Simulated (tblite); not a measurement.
**Run report: C3H12BPSi, geometry relaxation (part 1 of 4)**

The run: geometry relaxation of C3H12BPSi, SMILES CCB(C)P[SiH3]. Method and program: GFN2-xTB geometry optimisation, gas phase (tblite 0.8.0).

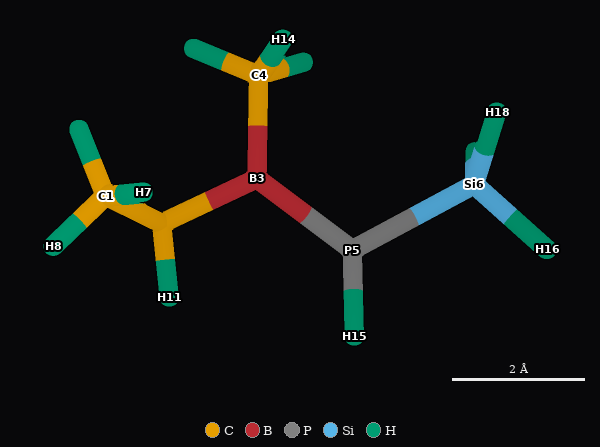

Fig. 1: The structure as given in the input (stick view, seen at a tilt; atoms are numbered from 1 in the order of the input).

Key numbers

```json
{"quantity": "outcome", "value": "converged"}
{"quantity": "total energy", "value": "−490.0710 eV"}
{"quantity": "hardware", "value": "1 CPU thread, shared host"}
{"quantity": "wall time", "value": "1.2 s"}
{"quantity": "peak memory", "value": "0.18 GiB"}
```

The input
```
{"job": {"kind": "relax", "xc": "GFN2-xTB", "basis": "xTB"}, "charge": 0, "multiplicity": 1}
C     -2.656300    -0.610300     0.542300
C     -1.470100    -0.903800    -0.316100
B     -0.195800    -0.049800     0.161800
C     -0.301600     1.513800    -0.071800
P      1.462600    -0.944400     0.090900
Si     3.223100     0.277800     0.202300
H     -2.387200    -0.499400     1.618400
H     -3.359100    -1.470300     0.462900
H     -3.115500     0.343900     0.244400
H     -1.635700    -0.722600    -1.369900
H     -1.238400    -2.001600    -0.213600
H      0.555500     1.807200    -0.689600
H     -1.214300     1.803600    -0.619100
H     -0.264700     2.089300     0.862000
H      1.504400    -2.246700     0.624700
H      4.367300    -0.570400     0.621800
H      3.561400     0.794000    -1.120600
H      3.155500     1.396000     1.163400
```

The first line tells a small driver script what to run in tblite; the rest is the geometry in Å.

Launched with:
```bash
OMP_NUM_THREADS=1 python <driver script> task.json out
```

What the program printed
```
step      E/eV     max force
  0    -489.29498    2.313
  1    -489.47610    1.007
  2    -489.53470    0.616
  3    -489.57846    0.792
  4    -489.62147    0.878
  5    -489.65332    0.582
  6    -489.67663    0.391
  7    -489.70029    0.574
  8    -489.72434    0.657
  9    -489.74368    0.496
 10    -489.76235    0.357
 11    -489.78356    0.584
 12    -489.80388    0.605
 13    -489.82315    0.427
 14    -489.84266    0.292
 15    -489.85973    0.315
 16    -489.87198    0.308
 17    -489.87994    0.203
 18    -489.88465    0.194
 19    -489.88934    0.201
 20    -489.89534    0.241
 21    -489.90176    0.257
 22    -489.90752    0.219
 23    -489.91261    0.211
 24    -489.91755    0.200
 25    -489.92271    0.182
 26    -489.92619    0.148
 27    -489.92882    0.114
 28    -489.93124    0.170
 29    -489.93424    0.220
 30    -489.93774    0.196
 31    -489.94114    0.120
 32    -489.94390    0.129
 33    -489.94626    0.128
 34    -489.94850    0.151
 35    -489.95076    0.130
 36    -489.95346    0.132
 37    -489.95707    0.198
 38    -489.96194    0.223
 39    -489.96826    0.212
 40    -489.97539    0.244
 41    -489.98175    0.278
 42    -489.98663    0.216
 43    -489.99016    0.117
 44    -489.99248    0.116
 45    -489.99432    0.122
 46    -489.99612    0.139
 47    -489.99790    0.118
 48    -489.99970    0.109
 49    -490.00162    0.105
 50    -490.00401    0.116
 51    -490.00649    0.138
 52    -490.00932    0.129
 53    -490.01144    0.103
 54    -490.01294    0.089
 55    -490.01424    0.103
 56    -490.01576    0.106
 57    -490.01750    0.082
 58    -490.01885    0.081
 59    -490.01963    0.071
 60    -490.02054    0.061
 61    -490.02134    0.058
 62    -490.02189    0.048
 63    -490.02229    0.054
 64    -490.02281    0.059
 65    -490.02368    0.087
 66    -490.02504    0.100
 67    -490.02679    0.098
 68    -490.02874    0.100
 69    -490.03109    0.110
 70    -490.03448    0.149
 71    -490.03888    0.184
 72    -490.04070    0.239
 73    -490.04239    0.233
 74    -490.04548    0.101
 75    -490.04714    0.093
 76    -490.04854    0.096
 77    -490.05024    0.095
 78    -490.05154    0.068
 79    -490.05271    0.105
 80    -490.05391    0.117
 81    -490.05513    0.109
 82    -490.05611    0.052
 83    -490.05648    0.034
 84    -490.05665    0.029
 85    -490.05679    0.036
 86    -490.05697    0.031
 87    -490.05715    0.025
 88    -490.05731    0.030
 89    -490.05745    0.029
 90    -490.05756    0.026
 91    -490.05767    0.023
 92    -490.05778    0.021
 93    -490.05789    0.036
 94    -490.05802    0.043
 95    -490.05819    0.040
 96    -490.05841    0.037
 97    -490.05867    0.034
 98    -490.05890    0.037
 99    -490.05912    0.034
100    -490.05935    0.031
101    -490.05964    0.034
102    -490.05996    0.037
103    -490.06028    0.041
104    -490.06062    0.050
105    -490.06104    0.050
106    -490.06145    0.046
107    -490.06173    0.038
108    -490.06189    0.031
109    -490.06202    0.029
110    -490.06222    0.034
111    -490.06250    0.032
112    -490.06273    0.026
113    -490.06288    0.020
114    -490.06296    0.020
115    -490.06303    0.016
116    -490.06308    0.013
117    -490.06312    0.016
118    -490.06317    0.019
119    -490.06326    0.026
120    -490.06339    0.030
121    -490.06359    0.034
122    -490.06387    0.045
123    -490.06420    0.046
124    -490.06456    0.040
125    -490.06488    0.034
126    -490.06512    0.040
127    -490.06531    0.034
128    -490.06552    0.041
129    -490.06582    0.043
130    -490.06611    0.033
131    -490.06641    0.036
132    -490.06672    0.044
133    -490.06703    0.042
134    -490.06734    0.037
135    -490.06763    0.046
136    -490.06787    0.044
137    -490.06816    0.047
138    -490.06846    0.035
139    -490.06883    0.032
140    -490.06904    0.034
141    -490.06944    0.041
142    -490.06968    0.041
143    -490.06980    0.054
144    -490.07003    0.031
145    -490.07018    0.025
146    -490.07031    0.019
147    -490.07042    0.020
148    -490.07052    0.021
149    -490.07062    0.018
150    -490.07071    0.016
151    -490.07079    0.017
152    -490.07085    0.018
153    -490.07090    0.015
154    -490.07094    0.014
155    -490.07097    0.013
156    -490.07099    0.012
157    -490.07101    0.009
```

Trajectory as extended XYZ (Å, eV, eV/Å), 45 of the 158 frames kept, from step=0 to step=157
```
18
Properties=species:S:1:pos:R:3:forces:R:3 step=0 energy=-489.29498
C    -2.6563   -0.6103    0.5423   -1.2930  -0.0500   0.8200
C    -1.4701   -0.9038   -0.3161    1.7640  -1.2120   0.8770
B    -0.1958   -0.0498    0.1618    0.4620  -0.7350  -1.1870
C    -0.3016    1.5138   -0.0718    0.1860   0.0560   0.0220
P     1.4626   -0.9444    0.0909   -1.7060  -0.3590  -0.1370
Si    3.2231    0.2778    0.2023    1.4540   0.2410   0.7210
H    -2.3872   -0.4994    1.6184   -0.0950  -0.2110  -0.7320
H    -3.3591   -1.4703    0.4629    0.0260   0.9170   0.1050
H    -3.1155    0.3439    0.2444   -0.1320  -0.5070   0.0940
H    -1.6357   -0.7226   -1.3699   -0.2650   0.0650  -0.1580
H    -1.2384   -2.0016   -0.2136   -0.1830   0.7350  -0.2290
H     0.5555    1.8072   -0.6896   -0.1130   0.2350   0.2050
H    -1.2143    1.8036   -0.6191    0.3950  -0.1210   0.3570
H    -0.2647    2.0893    0.8620    0.0400  -0.0480  -0.3190
H     1.5044   -2.2467    0.6247    0.0180   0.8740  -0.1050
H     4.3673   -0.5704    0.6218   -0.3020   0.1330  -0.0720
H     3.5614    0.7940   -1.1206   -0.1630   0.0700  -0.1360
H     3.1555    1.3960    1.1634   -0.0930  -0.0840  -0.1260
18
Properties=species:S:1:pos:R:3:forces:R:3 step=4 energy=-489.62147
C    -2.6744   -0.6171    0.5563   -0.0220  -0.0380  -0.0010
C    -1.4367   -0.9375   -0.2755   -0.2390  -0.1030  -0.1450
B    -0.1675   -0.0786    0.0621   -0.1490   0.1940   0.0240
C    -0.2764    1.4958   -0.0754    0.0890   0.1040  -0.1390
P     1.4220   -0.9270    0.0656    0.7900   0.2380  -0.2990
Si    3.2753    0.2779    0.2337   -0.2410  -0.0010  -0.1320
H    -2.3962   -0.5167    1.5959   -0.0210  -0.0280   0.2780
H    -3.3959   -1.4181    0.4700   -0.2660  -0.0680  -0.0140
H    -3.1374    0.3115    0.2456   -0.0330   0.1010  -0.0640
H    -1.6504   -0.7304   -1.3309   -0.1350  -0.0850  -0.0030
H    -1.2400   -2.0057   -0.2233    0.0230  -0.2300   0.0960
H     0.5586    1.8417   -0.6773    0.1840   0.2210  -0.0620
H    -1.1866    1.7923   -0.5905   -0.0610  -0.0150  -0.0390
H    -0.2568    2.0795    0.8443    0.1070  -0.2340   0.1070
H     1.4964   -2.1735    0.6222   -0.0980   0.1200   0.0810
H     4.3686   -0.5830    0.6287    0.1600  -0.1980   0.1170
H     3.5424    0.7965   -1.1199   -0.0730  -0.0220   0.1330
H     3.1462    1.3986    1.1625   -0.0170   0.0420   0.0640
18
Properties=species:S:1:pos:R:3:forces:R:3 step=7 energy=-489.70029
C    -2.6858   -0.6261    0.5652   -0.1490  -0.0210   0.1110
C    -1.4481   -0.9632   -0.2664    0.0800   0.0060   0.0010
B    -0.1582   -0.0789    0.0060    0.0870  -0.0610   0.2050
C    -0.2506    1.4970   -0.0968   -0.0450   0.0910  -0.0920
P     1.4746   -0.8925    0.0053   -0.3340  -0.2800  -0.3740
Si    3.2921    0.2799    0.2442    0.3450   0.1240   0.1640
H    -2.4083   -0.5314    1.6140   -0.1340  -0.0160  -0.0070
H    -3.4509   -1.3958    0.4737    0.0730  -0.0790   0.0230
H    -3.1507    0.3037    0.2401    0.1960   0.0630   0.0620
H    -1.6787   -0.7496   -1.3103   -0.1490  -0.1540  -0.2370
H    -1.2385   -2.0383   -0.2150   -0.0630   0.1090   0.1210
H     0.5827    1.8916   -0.6777    0.0110   0.0660  -0.0440
H    -1.1779    1.7870   -0.5806   -0.0410   0.1440  -0.1460
H    -0.2370    2.0407    0.8488    0.0890  -0.2530   0.0910
H     1.4801   -2.1087    0.6317    0.0060   0.1220   0.0740
H     4.3840   -0.6113    0.6465   -0.1060   0.0710   0.0120
H     3.5230    0.7975   -1.1051    0.0770   0.0760  -0.0220
H     3.1393    1.4047    1.1704    0.0560  -0.0090   0.0580
18
Properties=species:S:1:pos:R:3:forces:R:3 step=11 energy=-489.78356
C    -2.7064   -0.6369    0.5807    0.1710   0.0610  -0.1000
C    -1.4614   -0.9739   -0.2621   -0.0610   0.0830   0.0310
B    -0.1497   -0.0801   -0.0173   -0.1260   0.0220  -0.3500
C    -0.2357    1.5052   -0.1320   -0.0260  -0.1640   0.0400
P     1.4933   -0.9083   -0.1397    0.1520  -0.0050  -0.0900
Si    3.3301    0.2937    0.2683   -0.5280  -0.1320  -0.2110
H    -2.4504   -0.5505    1.6342    0.0060  -0.0440   0.0080
H    -3.4842   -1.3948    0.4806    0.1220   0.0200  -0.0640
H    -3.1209    0.3125    0.2528   -0.0220   0.0610   0.0720
H    -1.7316   -0.8091   -1.3206    0.0860  -0.0920   0.2320
H    -1.2504   -2.0447   -0.1768    0.0210   0.0510   0.0930
H     0.5993    1.9480   -0.6848   -0.1260  -0.1390   0.0570
H    -1.1695    1.8189   -0.6002    0.1290   0.1110   0.0700
H    -0.2011    1.9473    0.8665   -0.0610   0.0120  -0.0630
H     1.4648   -2.0227    0.6619    0.0040   0.0850   0.0570
H     4.3862   -0.6279    0.6723   -0.0030   0.0470   0.0480
H     3.5302    0.8180   -1.0885    0.1910   0.0850   0.1060
H     3.1486    1.4116    1.1988    0.0710  -0.0650   0.0660
18
Properties=species:S:1:pos:R:3:forces:R:3 step=14 energy=-489.84266
C    -2.6998   -0.6316    0.5812   -0.1060   0.1020   0.1540
C    -1.4655   -0.9695   -0.2488    0.0530  -0.1770  -0.0160
B    -0.1559   -0.0855   -0.0858    0.0760  -0.0040  -0.1180
C    -0.2348    1.4867   -0.1450   -0.0120   0.1650  -0.0380
P     1.4937   -0.9375   -0.2450    0.1520  -0.0370   0.0560
Si    3.2897    0.2840    0.2614   -0.1030   0.0040  -0.0510
H    -2.4761   -0.5693    1.6396    0.1870  -0.0010   0.1640
H    -3.4746   -1.3886    0.4733   -0.0010   0.0260  -0.1690
H    -3.1011    0.3268    0.2761   -0.1220   0.1380  -0.0260
H    -1.7512   -0.8619   -1.2992    0.0030   0.0460  -0.1440
H    -1.2556   -2.0312   -0.1359    0.1250  -0.2130   0.1550
H     0.5875    1.9549   -0.6800    0.2120  -0.0980  -0.0400
H    -1.1453    1.8608   -0.6026   -0.1760  -0.0040   0.0640
H    -0.1902    1.8908    0.8660   -0.0680   0.0180   0.0660
H     1.4586   -1.9526    0.6881   -0.0470   0.0860  -0.0400
H     4.3738   -0.6193    0.6914   -0.2410   0.1310  -0.0470
H     3.5710    0.8487   -1.0661    0.1110   0.0520   0.1170
H     3.1671    1.4006    1.2253   -0.0430  -0.2370  -0.0880
18
Properties=species:S:1:pos:R:3:forces:R:3 step=18 energy=-489.88465
C    -2.6988   -0.6171    0.5956    0.1000  -0.0310  -0.0620
C    -1.4633   -0.9859   -0.2419    0.0180   0.0340  -0.0090
B    -0.1514   -0.0885   -0.1486   -0.0220   0.0150   0.0860
C    -0.2333    1.4907   -0.1597    0.0180  -0.0460  -0.0210
P     1.5057   -0.9616   -0.3127   -0.0890   0.0620  -0.0180
Si    3.2549    0.2819    0.2479    0.0320   0.0320  -0.0770
H    -2.4673   -0.5814    1.6597    0.0520   0.0160  -0.0850
H    -3.4699   -1.3731    0.4466   -0.0240   0.0970   0.0190
H    -3.1015    0.3493    0.2935    0.0740  -0.0560   0.0650
H    -1.7628   -0.8981   -1.2968    0.0280  -0.0990   0.0380
H    -1.2425   -2.0478   -0.0848    0.0030   0.0630   0.0380
H     0.6088    1.9473   -0.6802    0.0080   0.0050   0.0210
H    -1.1511    1.8869   -0.5925    0.0160  -0.0490   0.0240
H    -0.1922    1.8536    0.8702    0.0020  -0.0060  -0.0480
H     1.4455   -1.8909    0.7002   -0.0530  -0.0200  -0.0020
H     4.3289   -0.5997    0.6981   -0.0410  -0.1100   0.0070
H     3.6163    0.8804   -1.0352    0.0550   0.0870  -0.0500
H     3.1654    1.3603    1.2347   -0.1790   0.0060   0.0750
18
Properties=species:S:1:pos:R:3:forces:R:3 step=21 energy=-489.90176
C    -2.6822   -0.6142    0.5934   -0.0410   0.0320  -0.0080
C    -1.4550   -0.9896   -0.2418   -0.0410   0.0070   0.0080
B    -0.1523   -0.0865   -0.1513   -0.0540   0.0250  -0.0340
C    -0.2313    1.4890   -0.1680   -0.0020  -0.0400   0.0450
P     1.4897   -0.9649   -0.3341    0.2280   0.1140   0.0290
Si    3.2496    0.2909    0.2282   -0.2020  -0.0450  -0.0330
H    -2.4452   -0.5818    1.6531    0.0420  -0.0520   0.0360
H    -3.4689   -1.3480    0.4356   -0.0450  -0.0540   0.0660
H    -3.0867    0.3529    0.3128    0.0960   0.1350  -0.0540
H    -1.7589   -0.9307   -1.2969    0.0560  -0.0790   0.0310
H    -1.2326   -2.0444   -0.0530    0.0380   0.0010  -0.0090
H     0.6230    1.9389   -0.6775   -0.1200   0.0380   0.0040
H    -1.1567    1.8863   -0.5842    0.1030  -0.0250  -0.0720
H    -0.1955    1.8418    0.8638    0.0480   0.0350   0.0300
H     1.4291   -1.8734    0.6996   -0.0250  -0.0120  -0.0380
H     4.2921   -0.6094    0.6978    0.0630  -0.1520   0.0160
H     3.6498    0.9129   -1.0323    0.0100   0.0580  -0.0300
H     3.1234    1.3365    1.2487   -0.1520   0.0130   0.0120
18
Properties=species:S:1:pos:R:3:forces:R:3 step=25 energy=-489.92271
C    -2.6767   -0.6055    0.5958    0.0430   0.0240   0.0150
C    -1.4520   -1.0001   -0.2356    0.0320  -0.0270   0.0040
B    -0.1528   -0.0872   -0.1779    0.0570  -0.0380  -0.0400
C    -0.2248    1.4837   -0.1714   -0.0220   0.0300   0.0170
P     1.5032   -0.9552   -0.3713   -0.1590  -0.0790  -0.0390
Si    3.2340    0.2973    0.2137    0.1560   0.0140   0.0870
H    -2.4208   -0.5969    1.6537   -0.0570   0.0020  -0.0030
H    -3.4837   -1.3219    0.4391    0.0470   0.0480   0.0470
H    -3.0481    0.3808    0.3249    0.0830  -0.0010  -0.0060
H    -1.7527   -0.9911   -1.2909    0.0100  -0.0150  -0.0240
H    -1.2142   -2.0451   -0.0135    0.0110  -0.0110   0.0210
H     0.6212    1.9493   -0.6754   -0.0090   0.0120  -0.0280
H    -1.1437    1.8851   -0.5902   -0.0310   0.0320  -0.0370
H    -0.1842    1.8222    0.8647   -0.0060   0.0360   0.0350
H     1.4056   -1.8327    0.6874    0.0630  -0.0310  -0.0650
H     4.2531   -0.6450    0.6990   -0.0810   0.0780  -0.0690
H     3.6832    0.9592   -1.0222   -0.0690  -0.0520   0.1440
H     3.0446    1.3092    1.2642   -0.0660  -0.0220  -0.0590
18
Properties=species:S:1:pos:R:3:forces:R:3 step=29 energy=-489.93424
C    -2.6576   -0.5933    0.5980    0.0310  -0.0160   0.0110
C    -1.4417   -1.0107   -0.2331    0.0160  -0.0060   0.0180
B    -0.1505   -0.0884   -0.1984   -0.0300   0.0500   0.0280
C    -0.2280    1.4854   -0.1713    0.0070   0.0080  -0.0500
P     1.4931   -0.9617   -0.4044    0.1200   0.0240  -0.0610
Si    3.2231    0.2991    0.2113   -0.2080  -0.0690   0.0200
H    -2.4085   -0.6032    1.6560    0.0190   0.0520   0.0440
H    -3.4778   -1.2929    0.4467   -0.0250   0.0400  -0.0350
H    -2.9997    0.4045    0.3344    0.0290  -0.0110  -0.0140
H    -1.7411   -1.0387   -1.2899   -0.0160   0.0050   0.0370
H    -1.1968   -2.0458    0.0231    0.0110  -0.0320   0.0000
H     0.6165    1.9507   -0.6788    0.0190   0.0210   0.0010
H    -1.1421    1.8915   -0.5994   -0.0250   0.0010   0.0460
H    -0.1829    1.8200    0.8682   -0.0400   0.0020  -0.0640
H     1.4026   -1.8228    0.6654    0.0380  -0.0770  -0.0470
H     4.2120   -0.6578    0.6875    0.1140  -0.0460   0.0440
H     3.7009    0.9874   -0.9872   -0.0340   0.0120  -0.0080
H     2.9697    1.2831    1.2660   -0.0250   0.0420   0.0290
```

Hardware: one thread of Arm Neoverse V1. The machine was shared with other jobs.
